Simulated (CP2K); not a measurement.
# singlet C2H6Al−: levels of theory compared

We compute a comparison of 3 runs (BLYP-D3(BJ)/DZVP-MOLOPT-SR-GTH, PBE/DZVP-MOLOPT-SR-GTH, revPBE-D3(BJ)/TZV2P-MOLOPT-PBE-GTH) of singlet C2H6Al−. 

Program for the calculation: CP2K 2026.2.

## 1. The system as given

The species is C2H6Al− (9 atoms), meant as a singlet with charge -1. As SMILES of the parent species, `[CH3][Al][CH3]`. The coordinates come from a PBE0-D4/def2-TZVP relaxation. That shape belongs to the parent species and isn't relaxed for this state.

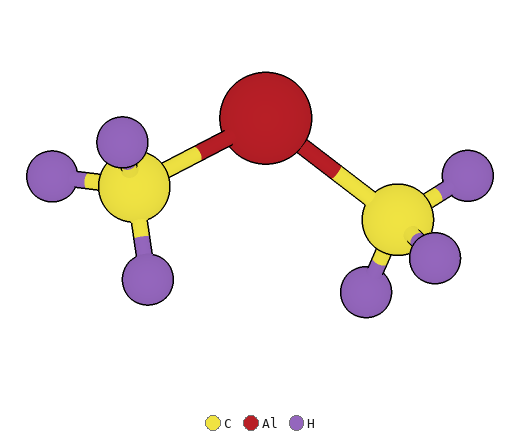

Viewed from a chosen angle; carbon yellow, aluminium red, hydrogen purple.

## 2. The energy at BLYP-D3(BJ)/DZVP-MOLOPT-SR-GTH (core potential) (run 1)

calc.inp

```
&GLOBAL
 PROJECT calc
 RUN_TYPE ENERGY
 PRINT_LEVEL MEDIUM
&END GLOBAL

&FORCE_EVAL
 METHOD QS
 &DFT
  BASIS_SET_FILE_NAME BASIS_MOLOPT
  POTENTIAL_FILE_NAME GTH_POTENTIALS
  CHARGE -1
  &QS
   METHOD GPW
   EPS_DEFAULT 1.0E-10
  &END QS
  &MGRID
   CUTOFF 400
   REL_CUTOFF 50
   NGRIDS 4
  &END MGRID
  &POISSON
   PERIODIC NONE
   POISSON_SOLVER WAVELET
  &END POISSON
  &SCF
   SCF_GUESS ATOMIC
   EPS_SCF 1.0E-06
   MAX_SCF 150
   ADDED_MOS 3
   &DIAGONALIZATION
    ALGORITHM STANDARD
   &END DIAGONALIZATION
   &MIXING
    METHOD BROYDEN_MIXING
    ALPHA 0.3
    NBUFFER 8
   &END MIXING
  &END SCF
  &XC
   &XC_FUNCTIONAL BLYP
   &END XC_FUNCTIONAL
   &VDW_POTENTIAL
    POTENTIAL_TYPE PAIR_POTENTIAL
    &PAIR_POTENTIAL
     TYPE DFTD3(BJ)
     PARAMETER_FILE_NAME dftd3.dat
     REFERENCE_FUNCTIONAL BLYP
     R_CUTOFF 15
    &END PAIR_POTENTIAL
   &END VDW_POTENTIAL
  &END XC
  &PRINT
   &MOMENTS
    PERIODIC F
    REFERENCE COM
    MAX_MOMENT 1
   &END MOMENTS
   &MO ON
    ENERGIES T
    OCCUPATION_NUMBERS T
    NDIGITS 6
    &EACH
     QS_SCF 0
    &END EACH
    ADD_LAST NUMERIC
   &END MO
   &HIRSHFELD OFF
   &END HIRSHFELD
  &END PRINT
 &END DFT
 &SUBSYS
  &CELL
   ABC 13.8 13.8 13.8
   PERIODIC NONE
  &END CELL
  &COORD
   C     -0.810700     1.130600    -0.941500
   Al     0.731000     0.705500     0.211900
   C      0.877300    -1.111400     0.957800
   H     -1.467800     0.264500    -1.069000
   H     -0.481900     1.460900    -1.931900
   H     -1.401500     1.950000    -0.519700
   H      0.915300    -1.838200     0.137400
   H     -0.021800    -1.337900     1.543500
   H      1.748700    -1.270300     1.594400
  &END COORD
  &TOPOLOGY
   &CENTER_COORDINATES
   &END CENTER_COORDINATES
  &END TOPOLOGY
  &KIND C
   BASIS_SET DZVP-MOLOPT-SR-GTH-q4
   POTENTIAL GTH-BLYP-q4
  &END KIND
  &KIND Al
   BASIS_SET DZVP-MOLOPT-SR-GTH-q3
   POTENTIAL GTH-BLYP-q3
  &END KIND
  &KIND H
   BASIS_SET DZVP-MOLOPT-SR-GTH-q1
   POTENTIAL GTH-BLYP-q1
  &END KIND
 &END SUBSYS
&END FORCE_EVAL
```

On the command line:

```
$ OMP_NUM_THREADS=1 cp2k.psmp -i calc.inp -o calc.out
```

The program printed:

```text
CP2K| version string:                                       CP2K version 2026.2
[...]
 GLOBAL| Method name                                                        CP2K
[...]
 GLOBAL| Run type                                                         ENERGY
[...]
 DFT| Spin restricted Kohn-Sham (RKS) calculation                            RKS
 DFT| Multiplicity                                                             1
[...]
 DFT| Charge                                                                  -1
[...]
 FUNCTIONAL| BECKE88:
 FUNCTIONAL| LYP:
[...]
 QS| Method:                                                                 GPW
[...]
 QS| Density cutoff [a.u.]:                                                200.0
[...]
 QS| Relative density cutoff [a.u.]:                                        25.0
[...]
                             - Atoms:                                          9
[...]
                             - Spherical basis functions:                     69
[...]
 Number of electrons:                                                         18
[...]
     1 NoMix/Diag. 0.30E+00    5.4     1.02221995       -16.1643586774 -1.62E+01
[...]
    22 Broy./Diag. 0.30E+00    5.2     0.00000063       -16.8634542744  2.14E-06
  *** SCF run converged in    22 steps ***
[...]
  Overlap energy of the core charge distribution:               0.00000161608983
  Self energy of the core charge distribution:                -40.80671770416861
  Core Hamiltonian energy:                                     12.90363415899424
  Hartree energy:                                              17.61763749308421
  Exchange-correlation energy:                                 -6.56643853674433
  Dispersion energy:                                           -0.01157130168678
  Total energy:                                               -16.86345427443144
[...]
  Dipole moment [Debye]
    X= -0.2337448E+01 Y= -0.2332479E+01 Z= -0.6817576E+00  Total=      3.3717824
 ENERGY| Total FORCE_EVAL ( QS ) energy [hartree]            -16.863454274431437
[...]
```

It took 2 min on 1 thread of Arm Neoverse V2, shared host; peak memory 3.8 GiB.

## 3. The energy at PBE/DZVP-MOLOPT-SR-GTH (core potential) (run 2)

molecule.inp

```
&FORCE_EVAL
    METHOD Quickstep
    &DFT
        BASIS_SET_FILE_NAME BASIS_MOLOPT
        POTENTIAL_FILE_NAME GTH_POTENTIALS
        CHARGE -1
        &QS
            METHOD GPW
            EPS_DEFAULT 1.0E-10
        &END
        &MGRID
            CUTOFF 400
            REL_CUTOFF 50
            NGRIDS 4
        &END
        &POISSON
            PERIODIC NONE
            POISSON_SOLVER WAVELET
        &END
        &SCF
            SCF_GUESS ATOMIC
            EPS_SCF 1.0E-06
            MAX_SCF 100
            ADDED_MOS 10
            &DIAGONALIZATION
                ALGORITHM STANDARD
            &END
            &MIXING
                METHOD BROYDEN_MIXING
                ALPHA 0.3
                NBUFFER 8
            &END
        &END
        &XC
            &XC_FUNCTIONAL PBE
            &END
        &END
        &PRINT
            &MOMENTS
                PERIODIC F
                REFERENCE COM
                MAX_MOMENT 1
            &END
            &MO ON
                ENERGIES T
                OCCUPATION_NUMBERS T
                NDIGITS 6
                &EACH
                    QS_SCF 0
                &END
                ADD_LAST NUMERIC
            &END
            &HIRSHFELD OFF
            &END
        &END
    &END
    &SUBSYS
        &CELL
            ABC 13.8 13.8 13.8
            PERIODIC NONE
        &END
        &COORD
            UNIT bohr
            C     -1.5320010     2.1365244    -1.7791771
            Al     1.3813898     1.3332018     0.4004330
            C      1.6578567    -2.1002416     1.8099797
            H     -2.7737400     0.4998326    -2.0201172
            H     -0.9106590     2.7607009    -3.6507619
            H     -2.6484512     3.6849659    -0.9820907
            H      1.7296663    -3.4736946     0.2596484
            H     -0.0411960    -2.5282646     2.9167923
            H      3.3045641    -2.4005191     3.0129793
        &END
        &TOPOLOGY
            &CENTER_COORDINATES
            &END
        &END
        &KIND C
            BASIS_SET DZVP-MOLOPT-SR-GTH-q4
            POTENTIAL GTH-PBE-q4
        &END
        &KIND Al
            BASIS_SET DZVP-MOLOPT-SR-GTH-q3
            POTENTIAL GTH-PBE-q3
        &END
        &KIND H
            BASIS_SET DZVP-MOLOPT-SR-GTH-q1
            POTENTIAL GTH-PBE-q1
        &END
    &END
&END

&GLOBAL
    PROJECT_NAME molecule
    RUN_TYPE ENERGY
    PRINT_LEVEL MEDIUM
&END
```

On the command line:

```
$ OMP_NUM_THREADS=1 cp2k.psmp -i molecule.inp -o molecule.out
```

The program printed:

```text
CP2K| version string:                                       CP2K version 2026.2
[...]
 GLOBAL| Method name                                                        CP2K
[...]
 GLOBAL| Run type                                                         ENERGY
[...]
 DFT| Spin restricted Kohn-Sham (RKS) calculation                            RKS
 DFT| Multiplicity                                                             1
[...]
 DFT| Charge                                                                  -1
[...]
 FUNCTIONAL| PBE:
 QS| Method:                                                                 GPW
[...]
 QS| Density cutoff [a.u.]:                                                200.0
[...]
 QS| Relative density cutoff [a.u.]:                                        25.0
[...]
                             - Atoms:                                          9
[...]
                             - Spherical basis functions:                     69
[...]
 Number of electrons:                                                         18
[...]
     1 NoMix/Diag. 0.30E+00    6.0     1.03728423       -16.2197365164 -1.62E+01
[...]
    23 Broy./Diag. 0.30E+00    5.8     0.00000050       -16.9167757432 -2.05E-07
  *** SCF run converged in    23 steps ***
[...]
  Overlap energy of the core charge distribution:               0.00000165769776
  Self energy of the core charge distribution:                -40.77475544222433
  Core Hamiltonian energy:                                     12.81355248052366
  Hartree energy:                                              17.67069790275437
  Exchange-correlation energy:                                 -6.62627234199134
  Total energy:                                               -16.91677574323988
[...]
  Dipole moment [Debye]
    X= -0.2435080E+01 Y= -0.2429794E+01 Z= -0.7100840E+00  Total=      3.5125113
 ENERGY| Total FORCE_EVAL ( QS ) energy [hartree]            -16.916775743239882
[...]
```

Wall time 2.3 min (1 thread of Arm Neoverse V2, shared host); peak memory 3.7 GiB.

## 4. The energy at revPBE-D3(BJ)/TZV2P-MOLOPT-PBE-GTH (core potential) (run 3)

molecule.xyz

```xyz
9

C     -0.810700     1.130600    -0.941500
Al     0.731000     0.705500     0.211900
C      0.877300    -1.111400     0.957800
H     -1.467800     0.264500    -1.069000
H     -0.481900     1.460900    -1.931900
H     -1.401500     1.950000    -0.519700
H      0.915300    -1.838200     0.137400
H     -0.021800    -1.337900     1.543500
H      1.748700    -1.270300     1.594400
```

run.inp

```
&GLOBAL
 PROJECT run
 RUN_TYPE ENERGY
 PRINT_LEVEL MEDIUM
&END GLOBAL

&FORCE_EVAL
 METHOD Quickstep
 &DFT
  BASIS_SET_FILE_NAME BASIS_MOLOPT_UZH
  POTENTIAL_FILE_NAME POTENTIAL_UZH
  CHARGE -1
  &QS
   METHOD GPW
   EPS_DEFAULT 1.0E-10
  &END QS
  &MGRID
   CUTOFF 400
   REL_CUTOFF 50
   NGRIDS 4
  &END MGRID
  &POISSON
   PERIODIC NONE
   POISSON_SOLVER WAVELET
  &END POISSON
  &SCF
   SCF_GUESS ATOMIC
   EPS_SCF 1.0E-06
   MAX_SCF 80
   ADDED_MOS 10
   &DIAGONALIZATION
    ALGORITHM STANDARD
   &END DIAGONALIZATION
   &MIXING
    METHOD BROYDEN_MIXING
    ALPHA 0.3
    NBUFFER 4
   &END MIXING
  &END SCF
  &XC
   &XC_FUNCTIONAL
    &PBE
     PARAMETRIZATION REVPBE
    &END PBE
   &END XC_FUNCTIONAL
   &VDW_POTENTIAL
    POTENTIAL_TYPE PAIR_POTENTIAL
    &PAIR_POTENTIAL
     TYPE DFTD3(BJ)
     PARAMETER_FILE_NAME dftd3.dat
     REFERENCE_FUNCTIONAL revPBE
     R_CUTOFF 15
    &END PAIR_POTENTIAL
   &END VDW_POTENTIAL
  &END XC
  &PRINT
   &MOMENTS
    PERIODIC F
    REFERENCE COM
    MAX_MOMENT 1
   &END MOMENTS
   &MO ON
    ENERGIES T
    OCCUPATION_NUMBERS T
    NDIGITS 6
    &EACH
     QS_SCF 0
    &END EACH
    ADD_LAST NUMERIC
   &END MO
   &HIRSHFELD OFF
   &END HIRSHFELD
  &END PRINT
 &END DFT
 &SUBSYS
  &CELL
   ABC 13.8 13.8 13.8
   PERIODIC NONE
  &END CELL
  &TOPOLOGY
   COORD_FILE_NAME molecule.xyz
   COORD_FILE_FORMAT XYZ
   &CENTER_COORDINATES
   &END CENTER_COORDINATES
  &END TOPOLOGY
  &KIND C
   BASIS_SET TZV2P-MOLOPT-PBE-GTH-q4
   POTENTIAL GTH-PBE-q4
  &END KIND
  &KIND Al
   BASIS_SET TZV2P-MOLOPT-PBE-GTH-q3
   POTENTIAL GTH-PBE-q3
  &END KIND
  &KIND H
   BASIS_SET TZV2P-MOLOPT-PBE-GTH-q1
   POTENTIAL GTH-PBE-q1
  &END KIND
 &END SUBSYS
&END FORCE_EVAL
```

On the command line:

```
$ OMP_NUM_THREADS=1 cp2k.psmp run.inp > run.out
```

The program printed:

```text
CP2K| version string:                                       CP2K version 2026.2
[...]
 GLOBAL| Method name                                                        CP2K
[...]
 GLOBAL| Run type                                                         ENERGY
[...]
 DFT| Spin restricted Kohn-Sham (RKS) calculation                            RKS
 DFT| Multiplicity                                                             1
[...]
 DFT| Charge                                                                  -1
[...]
 FUNCTIONAL| PBE:
[...]
 QS| Method:                                                                 GPW
[...]
 QS| Density cutoff [a.u.]:                                                200.0
[...]
 QS| Relative density cutoff [a.u.]:                                        25.0
[...]
                             - Atoms:                                          9
[...]
                             - Spherical basis functions:                    171
[...]
 Number of electrons:                                                         18
[...]
     1 NoMix/Diag. 0.30E+00    6.0     0.89753726       -16.8119246319 -1.68E+01
[...]
    37 Broy./Diag. 0.30E+00    5.9     0.00000049       -16.9922685260  2.29E-07
  *** SCF run converged in    37 steps ***
[...]
  Overlap energy of the core charge distribution:               0.00000170337547
  Self energy of the core charge distribution:                -40.74302602423475
  Core Hamiltonian energy:                                     12.69946038662741
  Hartree energy:                                              17.69590914348084
  Exchange-correlation energy:                                 -6.63134911997847
  Dispersion energy:                                           -0.01326461531906
  Total energy:                                               -16.99226852604855
[...]
  Dipole moment [Debye]
    X= -0.2682621E+01 Y= -0.2678682E+01 Z= -0.7814986E+00  Total=      3.8707276
 ENERGY| Total FORCE_EVAL ( QS ) energy [hartree]            -16.992268526048552
[...]
```

It took 3.6 min on 1 thread of Arm Neoverse V2, shared host; peak memory 3 GiB.

## 5. Overview of the runs

| run | level | core potential | iteration cap | energy (Eh) | HOMO energy (eV) | LUMO energy (eV) | HOMO–LUMO gap (eV) | wall time |
| --- | --- | --- | --- | --- | --- | --- | --- | --- |
| 1 | BLYP-D3(BJ)/DZVP-MOLOPT-SR-GTH (core potential) | GTH-BLYP | 150 | -16.863454 | 3.49 | 4.59 | 1.10 | 2 min |
| 2 | PBE/DZVP-MOLOPT-SR-GTH (core potential) | GTH-PBE | 100 | -16.916776 | 3.34 | 4.37 | 1.03 | 2.3 min |
| 3 | revPBE-D3(BJ)/TZV2P-MOLOPT-PBE-GTH (core potential) | GTH-PBE | 80 | -16.992269 | 2.62 | 3.73 | 1.10 | 3.6 min |

## 6. What came out

| quantity | value |
| --- | --- |
| run 3: total energy | -16.99227 Eh |
| run 3: HOMO energy | 2.62 eV |
| run 3: LUMO energy | 3.73 eV |
| run 3: HOMO–LUMO gap (to an unbound level, set by the basis) | 1.10 eV |
| run 3: dispersion energy | -34.83 kJ/mol |

In words: The HOMO–LUMO gap runs from 1.03 eV (PBE/DZVP-MOLOPT-SR-GTH) to 1.10 eV (revPBE-D3(BJ)/TZV2P-MOLOPT-PBE-GTH). The two ends differ in method and basis. The empty levels of an anion lie above zero and hang on the basis. Totals of different functionals can't be ranked against each other. In all runs the HOMO lies above zero, from self-interaction, a short basis or an electron that isn't bound. All runs together took 7.9 min, the longest 3.6 min.
